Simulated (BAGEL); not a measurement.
# C2H3NOSi (SMILES N#C[SiH2]C=O) at HF/6-31G(d) (density fitting with qzvpp-jkfit, spherical functions)

Aim: the vertical singlet–triplet gap of C2H3NOSi at HF/6-31G* (density fitting with qzvpp-jkfit, spherical functions), from 2 runs. 

Program for the calculation: BAGEL 1.2.2.

30 further runs of the same task are left out: 30 set aside as unsound or not needed.

### Step 1. The molecule

C2H3NOSi: 8 atoms, total charge 0, spin state singlet. SMILES: `N#C[SiH2]C=O`. The shape is that of a GFN2-xTB optimisation. This is one conformer, not always the lowest.

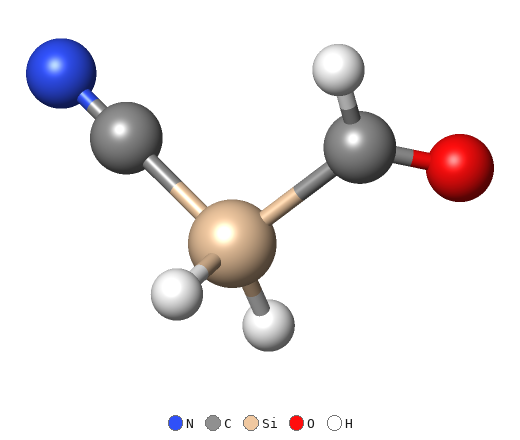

The structure, seen from a chosen angle (nitrogen blue, carbon grey, silicon light orange, oxygen red, hydrogen white).

### Step 2. A single-point energy at HF/6-31G(d) (density fitting with qzvpp-jkfit, spherical functions)

Contents of hf.json:

```json
{ "bagel": [

{
  "title": "molecule",
  "basis": "6-31gs.json",
  "df_basis": "qzvpp-jkfit",
  "angstrom": true,
  "geometry": [
    { "atom": "N", "xyz": [      -1.618340,      -1.453970,       1.783830 ] },
    { "atom": "C", "xyz": [      -0.852400,      -0.757080,       1.293620 ] },
    { "atom": "Si", "xyz": [       0.399020,       0.378190,       0.498650 ] },
    { "atom": "C", "xyz": [       0.157160,       0.086150,      -1.388330 ] },
    { "atom": "O", "xyz": [       1.066670,      -0.132910,      -2.144340 ] },
    { "atom": "H", "xyz": [      -0.007570,       1.747870,       0.811940 ] },
    { "atom": "H", "xyz": [       1.736510,      -0.006750,       0.928760 ] },
    { "atom": "H", "xyz": [      -0.881050,       0.138500,      -1.784120 ] }
  ]
},

{
  "title": "hf"
},

{
  "title": "print",
  "file": "orbitals.molden",
  "orbitals": true
}

]}
```

The basis set 6-31G* is read from a file made from the Basis Set Exchange's data (not shown).

Launch:

```bash
BAGEL_NUM_THREADS=1 BAGEL hf.json > hf.out
```

The log of the run:

```text
* using 1 threads per process

  ===============================================================
  ===============================================================

  *** Geometry ***

  { "atom" : "N", "xyz" : [     -3.058219,     -2.747605,      3.370950 ] },
  { "atom" : "C", "xyz" : [     -1.610803,     -1.430674,      2.444588 ] },
  { "atom" : "Si", "xyz" : [      0.754039,      0.714676,      0.942312 ] },
  { "atom" : "C", "xyz" : [      0.296989,      0.162800,     -2.623563 ] },
  { "atom" : "O", "xyz" : [      2.015714,     -0.251163,     -4.052215 ] },
  { "atom" : "H", "xyz" : [     -0.014305,      3.302996,      1.534344 ] },
  { "atom" : "H", "xyz" : [      3.281528,     -0.012756,      1.755102 ] },
  { "atom" : "H", "xyz" : [     -1.664943,      0.261727,     -3.371498 ] },

  Number of auxiliary basis functions:      486

  Since a DF basis is specified, we compute 2- and 3-index integrals:
    o Being stored without compression. Storage requirement is 0.025 GB

  Number of basis functions:       80
  Number of electrons      :       44

    * METHOD: MOLECULE                             0.25

  *** RHF ***

  === Nuclear Repulsion ===
   179.8758260419

      * DIIS with orbital gradients will be used.

  === RHF iteration (6-31gs.json) ===
      0       -495.31995208          0.02731166           0.07
      1       -495.42051973          0.02588468           0.06
      2       -495.67856396          0.00222583           0.06
      3       -495.68247401          0.00077506           0.06
      4       -495.68289205          0.00030603           0.06
      5       -495.68297854          0.00016600           0.06
      6       -495.68300426          0.00007365           0.06
      7       -495.68301193          0.00001403           0.06
      8       -495.68301220          0.00000798           0.06
      9       -495.68301229          0.00000460           0.06
     10       -495.68301232          0.00000211           0.06
     11       -495.68301234          0.00000119           0.06
     12       -495.68301234          0.00000051           0.06
     13       -495.68301234          0.00000023           0.06
     14       -495.68301234          0.00000010           0.06
     15       -495.68301234          0.00000004           0.06
     16       -495.68301234          0.00000002           0.06
     17       -495.68301234          0.00000001           0.06
    * SCF iteration converged.

    * Permanent dipole moment:
           (   -0.280481,    -1.061693,    -0.109525) a.u.

    * METHOD: HF                                   1.32

    * METHOD: PRINT                                0.02

  ===============================================================
```

Wall time 1.7 s (1 thread of Arm Neoverse V1, shared host); peak memory 0.11 GiB.

### Step 3. The triplet, same level

Contents of input.json:

```json
{ "bagel" : [

{
  "title" : "molecule",
  "basis" : "6-31gs.json",
  "df_basis" : "qzvpp-jkfit",
  "angstrom" : true,
  "geometry" : [
    { "atom" : "N", "xyz" : [   -1.618340,   -1.453970,    1.783830 ] },
    { "atom" : "C", "xyz" : [   -0.852400,   -0.757080,    1.293620 ] },
    { "atom" : "Si", "xyz" : [    0.399020,    0.378190,    0.498650 ] },
    { "atom" : "C", "xyz" : [    0.157160,    0.086150,   -1.388330 ] },
    { "atom" : "O", "xyz" : [    1.066670,   -0.132910,   -2.144340 ] },
    { "atom" : "H", "xyz" : [   -0.007570,    1.747870,    0.811940 ] },
    { "atom" : "H", "xyz" : [    1.736510,   -0.006750,    0.928760 ] },
    { "atom" : "H", "xyz" : [   -0.881050,    0.138500,   -1.784120 ] }
  ]
},
{ "title" : "uhf", "nopen" : 2 },
{ "title" : "print", "file" : "orbitals.molden", "orbitals" : true }

]}
```

The basis set 6-31G* is read from a file made from the Basis Set Exchange's data (not shown).

Launch:

```bash
BAGEL_NUM_THREADS=1 BAGEL input.json > input.out
```

The log of the run:

```text
* using 1 threads per process

  ===============================================================
  ===============================================================

  *** Geometry ***

  { "atom" : "N", "xyz" : [     -3.058219,     -2.747605,      3.370950 ] },
  { "atom" : "C", "xyz" : [     -1.610803,     -1.430674,      2.444588 ] },
  { "atom" : "Si", "xyz" : [      0.754039,      0.714676,      0.942312 ] },
  { "atom" : "C", "xyz" : [      0.296989,      0.162800,     -2.623563 ] },
  { "atom" : "O", "xyz" : [      2.015714,     -0.251163,     -4.052215 ] },
  { "atom" : "H", "xyz" : [     -0.014305,      3.302996,      1.534344 ] },
  { "atom" : "H", "xyz" : [      3.281528,     -0.012756,      1.755102 ] },
  { "atom" : "H", "xyz" : [     -1.664943,      0.261727,     -3.371498 ] },

  Number of auxiliary basis functions:      486

  Since a DF basis is specified, we compute 2- and 3-index integrals:
    o Being stored without compression. Storage requirement is 0.025 GB

  Number of basis functions:       80
  Number of electrons      :       44

    * METHOD: MOLECULE                             0.25

  *** Open-shell HF ***

  === Nuclear Repulsion ===
   179.8758260419

      * DIIS with orbital gradients will be used.

  === UHF iteration (6-31gs.json) ===
      0       -495.18427904          0.05186934           0.13
      1       -495.31518893          0.05001897           0.13
      2       -495.37817224          0.04453409           0.13
      3       -495.59243373          0.00382623           0.13
      4       -495.60012690          0.00275441           0.13
      5       -495.60450024          0.00173957           0.13
      6       -495.60786843          0.00072673           0.13
      7       -495.60845809          0.00027239           0.13
      8       -495.60853771          0.00014512           0.14
      9       -495.60856492          0.00009855           0.14
     10       -495.60857673          0.00005127           0.14
     11       -495.60858034          0.00001762           0.13
     12       -495.60858067          0.00000982           0.13
     13       -495.60858082          0.00000593           0.13
     14       -495.60858093          0.00000334           0.13
     15       -495.60858101          0.00000164           0.13
     16       -495.60858105          0.00000090           0.14
     17       -495.60858108          0.00000059           0.13
     18       -495.60858110          0.00000044           0.13
     19       -495.60858114          0.00000030           0.13
     20       -495.60858116          0.00000024           0.13
     21       -495.60858118          0.00000021           0.13
     22       -495.60858121          0.00000019           0.14
     23       -495.60858124          0.00000017           0.13
     24       -495.60858126          0.00000014           0.13
     25       -495.60858129          0.00000012           0.13
     26       -495.60858131          0.00000009           0.13
     27       -495.60858132          0.00000006           0.13
     28       -495.60858132          0.00000005           0.13
     29       -495.60858133          0.00000003           0.13
     30       -495.60858133          0.00000002           0.13
     31       -495.60858133          0.00000002           0.13
     32       -495.60858133          0.00000001           0.13
     33       -495.60858133          0.00000001           0.14
    * SCF iteration converged.

    * S^2 (UHF) is 2.0185

    * Permanent dipole moment:
           (   -0.586416,    -0.962461,     0.337538) a.u.

    * METHOD: UHF                                  4.69

    * METHOD: PRINT                                0.02

  ===============================================================
```

It took 5.1 s on 1 thread of Arm Neoverse V1, shared host; peak memory 0.11 GiB.

### Step 4. What came out

At HF/6-31G* (density fitting with qzvpp-jkfit, spherical functions):

```
                                        quantity          value
                           singlet: total energy  -495.68301 Eh
                          singlet: dipole moment         2.80 D
                            singlet: HOMO energy      -11.28 eV
                            singlet: LUMO energy        2.21 eV
                          singlet: HOMO–LUMO gap       13.49 eV
                           triplet: total energy  -495.60858 Eh
                          triplet: dipole moment         2.99 D
                                   triplet: ⟨S²⟩          2.018
vertical energy of the triplet above the singlet       2.025 eV
```

At this shape the triplet lies 2.03 eV (47 kcal/mol) above the singlet.
